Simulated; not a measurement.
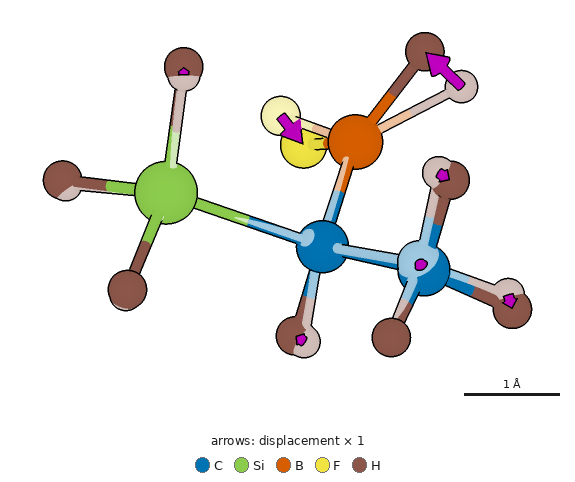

A relaxation of C2H8BFSi (coarse preliminary run). The starting structure is drawn faded, the final one solid; purple arrows show the displacements, at their true length. The two geometries are superimposed by the best rigid fit.

Style: ball-and-stick. Shown from a free direction.

The start comes from a force field.

Theory: RKS PBE-D4/def2-SVP. (force threshold 0.03 eV/Å; at most 200 steps)

> Which element moves most?

Hydrogen: up to 0.57 Å, against 0.40 Å for fluorine.

> Describe the change and its energy.

The largest move after the best rigid fit is that of an H atom, 0.57 Å. By element the largest moves are H 0.57 Å, F 0.40 Å, C 0.12 Å, Si 0.03 Å, B 0.02 Å. Some distances before and after: B–F 1.426 → 1.340 Å, C–Si 1.852 → 1.919 Å, H–Si 1.449 → 1.506 Å, B–H 1.277 → 1.224 Å. Among the angles between lasting bonds that change: H–C–H 114.7° → 107.3°, C–C–H 104.7° → 111.3°, Si–C–H 108.6° → 103.3°. Among other motions, groups turn about B–C by about 30°. Over 10 geometry steps the energy falls by 10.9 kcal/mol. The largest force component goes from 2.4 to 0.016 eV/Å. Cost: 14 s on 4 threads of Intel Xeon 6975P-C, with other jobs on the host.
